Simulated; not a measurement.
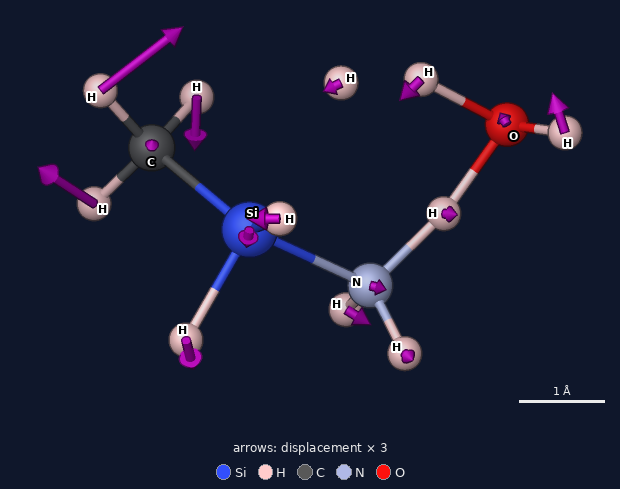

A constrained relaxation of CH$_{11}$NOSi. The starting structure is drawn; purple arrows show the displacements, magnified 3 times. The two geometries are superimposed by the best rigid fit.

The picture is a ball-and-stick view, seen face on.

The reaction that was planned forms Si1–N7, H6–O9, H2–H8 and breaks Si1–H2, H6–N7, H8–O9 (atoms numbered from 1 in input order).

The calculation used RKS PBE0-D4/def2-SVP.

Input
```yaml
crystal:
  periodic: [false, false, false]
  atoms:
    - {symbol: Si, position_ang: [-0.411200, -0.987500, -0.173800]}
    - {symbol: H, position_ang: [-0.011500, 0.102300, 1.510900]}
    - {symbol: H, position_ang: [-0.641900, -1.847400, -1.392300]}
    - {symbol: H, position_ang: [0.101100, -2.025000, 0.715400]}
    - {symbol: C, position_ang: [-1.998800, 0.049300, -0.194000]}
    - {symbol: H, position_ang: [1.471200, 0.737200, -0.045000]}
    - {symbol: N, position_ang: [0.983800, -0.011400, -0.881500]}
    - {symbol: H, position_ang: [0.773700, 0.814600, 1.521800]}
    - {symbol: O, position_ang: [1.797000, 1.432300, 0.994400]}
    - {symbol: H, position_ang: [-2.486800, 0.013400, -1.164500]}
    - {symbol: H, position_ang: [-2.697400, -0.356600, 0.529800]}
    - {symbol: H, position_ang: [-1.828900, 1.088900, 0.066100]}
    - {symbol: H, position_ang: [1.710900, -0.616500, -1.237500]}
    - {symbol: H, position_ang: [0.667100, 0.570500, -1.645900]}
    - {symbol: H, position_ang: [2.571600, 1.036100, 1.396100]}
basis:
  gaussian: {orbitals: def2-SVP}
hamiltonian: {xc: pbe0, dispersion: d4}
relax: {f_tol: 0.04, max_steps: 150, escape_saddle: false, constraints: [{distance: [0, 6]}, {distance: [5, 8]}, {distance: [1, 7]}, {distance: [0, 1]}, {distance: [5, 6]}, {distance: [7, 8]}]}
```

Run as
```bash
dft run in.yaml --threads 8 --pin off --events-out ev --progress --plain --max-ram 19148MiB
```

Atoms of which element are displaced furthest, and by how much?

Hydrogen: up to 0.42 Å, against 0.10 Å for silicon.

What happened in the run?

Over 8 accepted moves (9 points after the start) the energy falls by 11.5 kJ/mol. Largest force component left free by the constraints: 0.7 eV/Å at the start, 0.027 eV/Å at the end. The line search rejected the trial step at point 5 of the run, counted from 0. The forces were under the threshold at step 6 (counted from 0), but the run went on from there. H11 moves most after the best rigid fit: 0.42 Å. Largest moves by element: H 0.42 Å, Si 0.10 Å, N 0.07 Å, O 0.06 Å, C 0.05 Å. Among the contacts that change: Si1–H4 1.459 → 1.489 Å, Si1–C5 1.896 → 1.878 Å, Si1–H3 1.509 → 1.526 Å, C5–H11 1.085 → 1.101 Å. Among the angles between lasting bonds that change: H4–Si1–C5 133.6° → 124.1°, C5–Si1–N7 109.9° → 115.0°, H3–Si1–C5 100.1° → 103.0°. Among other motions, groups turn about Si1–C5 by about 25°. Cost: 12 s on 8 threads of Arm Neoverse V1, with other jobs on the host.
